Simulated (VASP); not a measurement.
# Run report: Al3GaN4, band-structure run (part 1 of 2)

Al3GaN4 (Cmc2₁, 16 atoms in the cell), computed with Kohn-Sham DFT of a periodic cell, PBEsol, VASP PAW PBE potentials, recommended, no spin polarisation (VASP 6.6.1).

The structure was built on a prototype by a generator; it need not be a known phase.

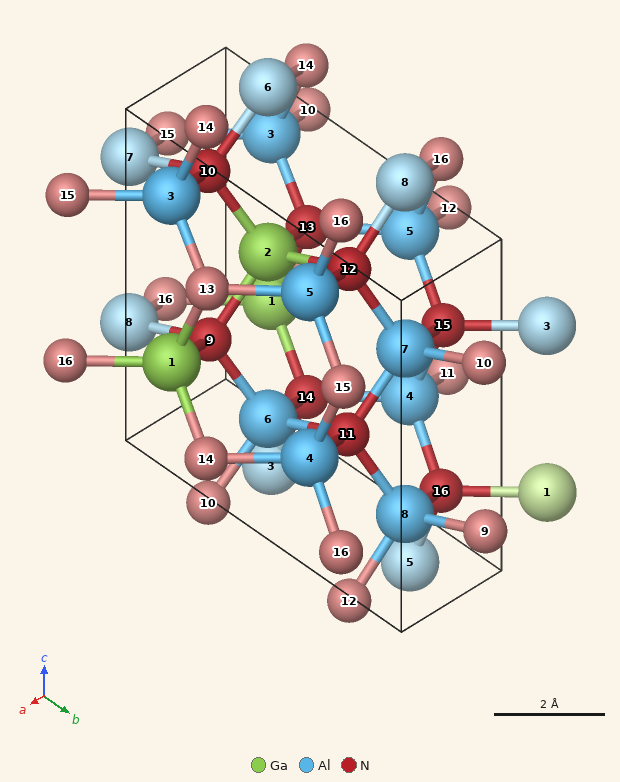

*The input geometry (ball-and-stick view of the cell of the calculation, seen slightly off an axis; neighbours outside the cell are drawn fainter; atoms are numbered from 1 in the order of the input).*

Near neighbours in the crystal (not all of them lie inside the picture): Ga has 4 N at 1.94 to 1.95 Å; Al has 4 N at 1.89 to 1.91 Å; N has 2 Al at 1.89 Å and 2 Ga at 1.94 to 1.95 Å; N has 3 Al at 1.89 to 1.90 Å and 1 Ga at 1.94 Å; N has 4 Al at 1.90 to 1.91 Å.

### INCAR
```
SYSTEM = Al3GaN4
ALGO     = Normal         ! electronic algorithm
EDIFF    = 1E-6           ! SCF threshold, eV
ENCUT    = 520            ! plane-wave cutoff, eV
GGA      = PS             ! functional
ICORELEVEL= 1            
ISIF     = 2              ! what is computed and relaxed
ISMEAR   = 0              ! smearing method
LASPH    = .TRUE.         ! aspherical terms in the spheres
LCHARG   = .FALSE.        ! write CHGCAR
LREAL    = .FALSE.        ! projectors in reciprocal space
LUSENCCL = .FALSE.      
LWAVE    = .FALSE.        ! write WAVECAR
NBANDS   = 56             ! bands
NELM     = 80             ! most SCF steps
PREC     = Accurate       ! precision mode
SIGMA    = 0.03           ! smearing width, eV
```

### KPOINTS
```
k-points
0
G
  6 6 6
  0 0 0
```

### KPOINTS_OPT
```
explicit points
6
Reciprocal
 0.0000000000  0.0000000000  0.0000000000 1
 0.5000000000  0.0000000000  0.0000000000 1
 0.5000000000  0.3333333333  0.3333333333 1
 0.0000000000  0.3333333333  0.3333333333 1
 0.5000000000  0.5000000000  0.0000000000 1
 0.0000000000  0.5000000000  0.0000000000 1
```

### POSCAR
```
Al3GaN4                                 
1.0
   -0.0000000000      0.0000000000     -5.0412760544
    3.1288609503      5.4193461330      0.0000000000
    3.1264648009     -5.4179627155      0.0000000000
  Ga              Al              N             
     2     6     8
Direct
     0.9991545765143446    0.1657710066534734    0.3315420033069531
     0.4991545765143445    0.3342289933465266    0.6684579966930470
     0.0001551169089419    0.1652667492397760    0.8338108960728262
     0.0003760082525290    0.6668914617567192    0.3337829135134446
     0.0001551169089419    0.6685441568330439    0.8338108960728262
     0.5001551169089419    0.3347332507602240    0.1661891039271738
     0.5003760082525290    0.8331085382432808    0.6662170864865553
     0.5001551169089419    0.8314558431669561    0.1661891039271738
     0.6121126502403670    0.1633666748465883    0.3267333396931829
     0.6233390713527895    0.1627167076572040    0.8366428949780800
     0.6213683884692721    0.6668763024754272    0.3337525949508607
     0.6233390713527895    0.6739261973208698    0.8366428949780800
     0.1121126502403670    0.3366333251534117    0.6732666603068171
     0.1233390713527895    0.3372832923427960    0.1633571050219200
     0.1213683884692722    0.8331236975245728    0.6662474050491393
     0.1233390713527895    0.8260738026791302    0.1633571050219200
```

Run on 1 × NVIDIA H100 80GB, 1 thread of AMD EPYC (Zen 3), 1656 GiB of memory available, shared host.

Command:
```bash
cat potpaw_PBE.64/Ga_d/POTCAR potpaw_PBE.64/Al/POTCAR potpaw_PBE.64/N/POTCAR > POTCAR
mpirun -np 1 vasp_std > vasp.out
```

### OSZICAR
```
N       E                     dE             d eps       ncg     rms          rms(c)
DAV:   1     0.840632734802E+03    0.84063E+03   -0.36201E+04  6720   0.189E+03
DAV:   2     0.319493599250E+02   -0.80868E+03   -0.74483E+03  6632   0.573E+02
DAV:   3    -0.125808585578E+03   -0.15776E+03   -0.15438E+03  6512   0.182E+02
DAV:   4    -0.137169103905E+03   -0.11361E+02   -0.11274E+02  8160   0.548E+01
DAV:   5    -0.137440184447E+03   -0.27108E+00   -0.27011E+00  7416   0.841E+00    0.228E+01
DAV:   6    -0.120122086510E+03    0.17318E+02   -0.60497E+01  9712   0.566E+01    0.769E+00
DAV:   7    -0.120303709951E+03   -0.18162E+00   -0.56904E+00  6768   0.112E+01    0.557E+00
DAV:   8    -0.120186849409E+03    0.11686E+00   -0.77438E-01  8656   0.764E+00    0.111E+00
DAV:   9    -0.120146617379E+03    0.40232E-01   -0.18503E-01  9160   0.521E+00    0.536E-01
DAV:  10    -0.120147151262E+03   -0.53388E-03   -0.19608E-02  6848   0.677E-01    0.253E-01
DAV:  11    -0.120147521306E+03   -0.37004E-03   -0.20095E-03  9304   0.262E-01    0.592E-02
DAV:  12    -0.120147510590E+03    0.10716E-04   -0.29318E-04  7736   0.112E-01    0.307E-02
DAV:  13    -0.120147523050E+03   -0.12460E-04   -0.49613E-05  6840   0.458E-02    0.117E-02
DAV:  14    -0.120147522315E+03    0.73474E-06   -0.63488E-06  6984   0.159E-02
   1 F= -.12014752E+03 E0= -.12014752E+03  d E =-.103030E-14
       N       E                     dE             ncg
DAV:   1     0.152218600427E+05   -0.47094E+04      760
DAV:   2     0.105967514963E+05   -0.46251E+04      760
DAV:   3     0.971680566823E+04   -0.87995E+03      760
DAV:   4     0.965344586347E+04   -0.63360E+02      888
DAV:   5     0.965156306358E+04   -0.18828E+01      848
DAV:   6     0.965142260874E+04   -0.14045E+00     1056
DAV:   7     0.965142137254E+04   -0.12362E-02      896
DAV:   8     0.965142132697E+04   -0.45569E-04      984
DAV:   9     0.965142132628E+04   -0.68672E-06      656
```

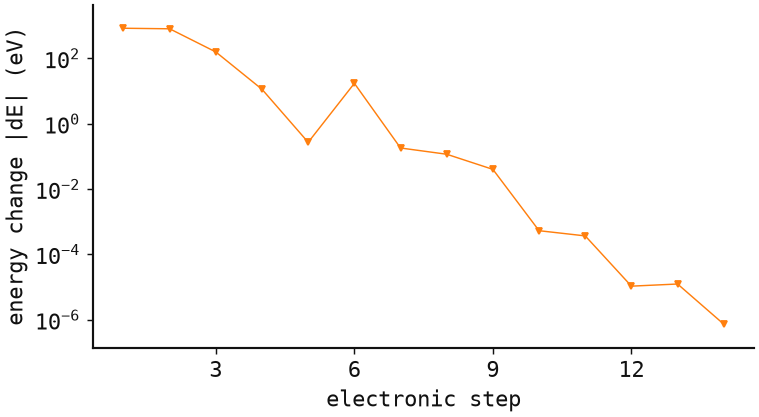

*Convergence of the self-consistent field: energy change |dE| against the electronic step.*

It takes 14 electronic steps. The density is held fixed in the first few steps, and dE rises again when its update begins.

### Parts of OUTCAR
```
SYSTEM = Al3GaN4
   EDIFF = 1E-6
   ENCUT = 520
   GGA = PS
   ISIF = 2
   ISMEAR = 0
   LASPH = .TRUE.
   LREAL = .FALSE.
   NELM = 80
   PREC = Accurate

 ion  position               nearest neighbor table
   1  0.999  0.166  0.332-  13 1.94  14 1.94  16 1.94   9 1.95   6 3.10   8 3.10   6 3.11   8 3.11
                             3 3.11   5 3.11   4 3.13   4 3.13
   2  0.499  0.334  0.668-   9 1.94  10 1.94  12 1.94  13 1.95   3 3.10   5 3.10   3 3.11   5 3.11
                             6 3.11   8 3.11   7 3.13   7 3.13
   3  0.000  0.165  0.834-  13 1.89  14 1.89  10 1.90  15 1.90   7 3.10   6 3.10   6 3.10   7 3.10
                             2 3.10   2 3.11   5 3.11   1 3.11   4 3.12   4 3.13   5 3.15
   4  0.000  0.667  0.334-  16 1.89  14 1.89  15 1.90  11 1.91   8 3.10   6 3.10   7 3.10   7 3.10
                             8 3.10   6 3.10   5 3.12   3 3.12   1 3.13   1 3.13   5 3.13   3 3.13
   5  0.000  0.669  0.834-  13 1.89  16 1.89  12 1.90  15 1.90   7 3.10   8 3.10   8 3.10   7 3.10
                             2 3.10   2 3.11   3 3.11   1 3.11   4 3.12   4 3.13   3 3.15
   6  0.500  0.335  0.166-   9 1.89  10 1.89  14 1.90  11 1.90   4 3.10   3 3.10   3 3.10   4 3.10
                             1 3.10   1 3.11   8 3.11   2 3.11   7 3.12   7 3.13   8 3.15
   7  0.500  0.833  0.666-  12 1.89  10 1.89  11 1.90  15 1.91   5 3.10   3 3.10   4 3.10   4 3.10
                             5 3.10   3 3.10   8 3.12   6 3.12   2 3.13   2 3.13   8 3.13   6 3.13
   8  0.500  0.831  0.166-   9 1.89  12 1.89  16 1.90  11 1.90   4 3.10   5 3.10   5 3.10   4 3.10
                             1 3.10   1 3.11   6 3.11   2 3.11   7 3.12   7 3.13   6 3.15
   9  0.612  0.163  0.327-   6 1.89   8 1.89   2 1.94   1 1.95
  10  0.623  0.163  0.837-   6 1.89   7 1.89   3 1.90   2 1.94
  11  0.621  0.667  0.334-   8 1.90   6 1.90   7 1.90   4 1.91
  12  0.623  0.674  0.837-   8 1.89   7 1.89   5 1.90   2 1.94
  13  0.112  0.337  0.673-   3 1.89   5 1.89   1 1.94   2 1.95
  14  0.123  0.337  0.163-   3 1.89   4 1.89   6 1.90   1 1.94
  15  0.121  0.833  0.666-   5 1.90   3 1.90   4 1.90   7 1.91
  16  0.123  0.826  0.163-   5 1.89   4 1.89   8 1.90   1 1.94

  LATTYP: Found a base centered orthorhombic cell.
 ALAT       =     6.2577218982
 B/A-ratio  =     1.7311665134
 C/A-ratio  =     0.8056088360

  Lattice vectors:

 A1 = (  -3.1264648009,   5.4179627155,   0.0000000000)
 A2 = (   6.2553257512,   0.0013834175,   0.0000000000)
 A3 = (   0.0000000000,   0.0000000000,  -5.0412760544)

Analysis of symmetry for initial positions (statically):
=====================================================================
 Subroutine PRICEL returns:
 Original cell was already a primitive cell.

 Routine SETGRP: Setting up the symmetry group for a
 base centered orthorhombic supercell.

 Subroutine GETGRP returns: Found  4 space group operations
 (whereof  2 operations were pure point group operations)
 out of a pool of  8 trial point group operations.

The static configuration has the point symmetry C_1h.
 The point group associated with its full space group is C_2v.

Analysis of symmetry for dynamics (positions and initial velocities):
=====================================================================
 Subroutine PRICEL returns:
 Original cell was already a primitive cell.

 Routine SETGRP: Setting up the symmetry group for a
 base centered orthorhombic supercell.

 Subroutine GETGRP returns: Found  4 space group operations
 (whereof  2 operations were pure point group operations)
 out of a pool of  8 trial point group operations.

The dynamic configuration has the point symmetry C_1h.
 The point group associated with its full space group is C_2v.

 Subroutine INISYM returns: Found  4 space group operations
 (whereof  2 operations are pure point group operations),
 and found     1 'primitive' translations

----------------------------------------------------------------------------------------

                                     Primitive cell

  volume of cell :     170.8763

  direct lattice vectors                    reciprocal lattice vectors
    -0.000000000  0.000000000 -5.041276054     0.000000000  0.000000000 -0.198362476
     3.128860950  5.419346133  0.000000000     0.159843378  0.092238489  0.000000000
     3.126464801 -5.417962715  0.000000000     0.159884192 -0.092309181 -0.000000000

  length of vectors
     5.041276054  6.257721898  6.255325902     0.198362476  0.184547675  0.184618362

  position of ions in fractional coordinates (direct lattice)
     0.999154577  0.165771007  0.331542003
     0.499154577  0.334228993  0.668457997
     0.000155117  0.165266749  0.833810896
     0.000376008  0.666891462  0.333782914
     0.000155117  0.668544157  0.833810896
     0.500155117  0.334733251  0.166189104
     0.500376008  0.833108538  0.666217086
     0.500155117  0.831455843  0.166189104
     0.612112650  0.163366675  0.326733340
     0.623339071  0.162716708  0.836642895
     0.621368388  0.666876302  0.333752595
     0.623339071  0.673926197  0.836642895
     0.112112650  0.336633325  0.673266660
     0.123339071  0.337283292  0.163357105
     0.121368388  0.833123698  0.666247405
     0.123339071  0.826073803  0.163357105

  ion indices of the primitive-cell ions
   primitive index   ion index
                 1           1
                 2           2
                 3           3
                 4           4
                 5           5
                 6           6
                 7           7
                 8           8
                 9           9
                10          10
                11          11
                12          12
                13          13
                14          14
                15          15
                16          16

----------------------------------------------------------------------------------------

 KPOINTS: k-points

Automatic generation of k-mesh.
 Grid dimensions read from file:
 generate k-points for:    6    6    6

 Generating k-lattice:

  Cartesian coordinates                     Fractional coordinates (reciprocal lattice)
     0.000000000  0.000000000 -0.033060413     0.166666667  0.000000000  0.000000000
     0.026640563  0.015373081  0.000000000     0.000000000  0.166666667  0.000000000
     0.026647365 -0.015384864 -0.000000000     0.000000000  0.000000000  0.166666667

  Length of vectors
     0.033060413  0.030757946  0.030769727

  Shift w.r.t. Gamma in fractional coordinates (k-lattice)
     0.000000000  0.000000000  0.000000000

 Subroutine IBZKPT returns following result:
 ===========================================

 Found     52 irreducible k-points:

 Following reciprocal coordinates:
            Coordinates               Weight
  0.000000  0.000000  0.000000      1.000000
  0.166667  0.000000  0.000000      2.000000
  0.333333  0.000000  0.000000      2.000000
  0.500000  0.000000  0.000000      1.000000
  0.000000  0.166667  0.000000      4.000000
  0.166667  0.166667  0.000000      8.000000
  0.333333  0.166667  0.000000      8.000000
  0.500000  0.166667  0.000000      4.000000
  0.000000  0.333333  0.000000      4.000000
  0.166667  0.333333  0.000000      8.000000
  0.333333  0.333333  0.000000      8.000000
  0.500000  0.333333  0.000000      4.000000
  0.000000  0.500000  0.000000      2.000000
  0.166667  0.500000  0.000000      4.000000
  0.333333  0.500000  0.000000      4.000000
  0.500000  0.500000  0.000000      2.000000
  0.000000  0.000000  0.166667      2.000000
  0.166667  0.000000  0.166667      4.000000
  0.333333  0.000000  0.166667      4.000000
  0.500000  0.000000  0.166667      2.000000
  0.000000  0.166667  0.166667      4.000000
  0.166667  0.166667  0.166667      8.000000
  0.333333  0.166667  0.166667      8.000000
  0.500000  0.166667  0.166667      4.000000
 [... further k-points ...]
   k-points           NKPTS =     52   k-points in BZ     NKDIM =     52   number of bands    NBANDS=     56
   number of dos      NEDOS =    301   number of ions     NIONS =     16
   total plane-waves  NPLWV =  92160
   dimension x,y,z NGX =    40 NGY =   48 NGZ =   48
   dimension x,y,z NGXF=    80 NGYF=   96 NGZF=   96
   ions per type =               2   6   8
   NGX,Y,Z   is equivalent  to a cutoff of  13.19, 12.75, 12.76 a.u.
   NGXF,Y,Z  is equivalent  to a cutoff of  26.38, 25.50, 25.51 a.u.
 SYSTEM =  Al3GaN4
   PREC   = accura    normal or accurate (medium, high low for compatibility)
   ISTART =      0    job   : 0-new  1-cont  2-samecut
   ICHARG =      2    charge: 1-file 2-atom 10-const
   ISPIN  =      1    spin polarized calculation?
   LNONCOLLINEAR =      F non collinear calculations
   LSORBIT =      F    spin-orbit coupling
   LASPH  =      T    aspherical Exc in radial PAW
   ENCUT  =  520.0 eV  38.22 Ry    6.18 a.u.   9.37 11.64 11.63*2*pi/ulx,y,z
   NELM   =     80;   NELMIN=  2; NELMDL= -5     # of ELM steps
   EDIFF  = 0.1E-05   stopping-criterion for ELM
   LREAL  =      F    real-space projection
   EDIFFG = 0.1E-04   stopping-criterion for IOM
   NSW    =      0    number of steps for IOM
   IBRION =     -1    ionic relax: 0-MD 1-quasi-New 2-CG
   NFREE  =      0    steps in history (QN), initial steepest desc. (CG)
   ISIF   =      2    stress and relaxation
   ISYM   =      2    0-nonsym 1-usesym 2-fastsym
   POTIM  = 0.5000    time-step for ionic-motion
   TEBEG  =    0.0;   TEEND  =   0.0 temperature during run
   PSTRESS=    0.0 pullay stress
   NELECT =      84.0000    total number of electrons
   NUPDOWN=      -1.0000    fix difference up-down
   EMIN   =  10.00;   EMAX   =-10.00  energy-range for DOS
   EFERMI =   0.00;   METHOD = LEGACY
   ISMEAR =     0;   SIGMA  =   0.03  broadening in eV -4-tet -1-fermi 0-gaus
   EFERMI_NEDOS =   21; number of points for ismear=-14 and -15
   IALGO  =     38    algorithm
   IMIX   =      4    mixing-type and parameters
     AMIX     =   0.40;   BMIX     =  1.00
     AMIX_MAG =   1.60;   BMIX_MAG =  1.00
  volume/ion in A,a.u.               =      10.68        72.07
  Fermi-wavevector in a.u.,A,eV,Ry     =   1.292034  2.441590 22.712915  1.669352
  Thomas-Fermi vector in A             =   2.423767
   LORBIT       =      0    0 simple, 1 ext, 2 COOP (PROOUT), +10 PAW based schemes
   GGA     = PS    functional components
   LHFCALC =     F    Hartree Fock is set to
   AEXX    =    0.0000 exact exchange contribution
   IVDW    =     0    specifies the selected vdW correction
   LEPSILON=     F    determine dielectric tensor
   LRPA    =     F    only Hartree local field effects (RPA)
 non-spin polarized calculation
 Gauss-broadening in eV      SIGMA  =   0.03
  energy-cutoff  :      520.00
  volume of cell :      170.88
 maximum number of plane-waves:      4651
 NGX is ok and might be reduce to    40
   NGX = 19   NGY = 23   NGZ = 23

 number of electron      84.0000027 magnetization

 Free energy of the ion-electron system (eV)
  ---------------------------------------------------
  ext. energy  EPLUGINS =         0.00000000
  ---------------------------------------------------
  free energy    TOTEN  =      -120.14752231 eV

  energy without entropy =     -120.14752231  energy(sigma->0) =     -120.14752231

 the core state eigenenergies are
   1-  1s -10216.1314  2s  -1249.5440  2p  -1086.0008  3s   -135.7713  3p    -86.5144

   2-  1s -10216.1314  2s  -1249.5440  2p  -1086.0008  3s   -135.7713  3p    -86.5144
```

Cost: the PBEsol band structure behind this (16 atoms in its input) needed 9.7 min of wall time on one NVIDIA H100 GPU, with one MPI rank of AMD EPYC 7R13 (Zen 3). The machine and GPU were shared with other jobs.
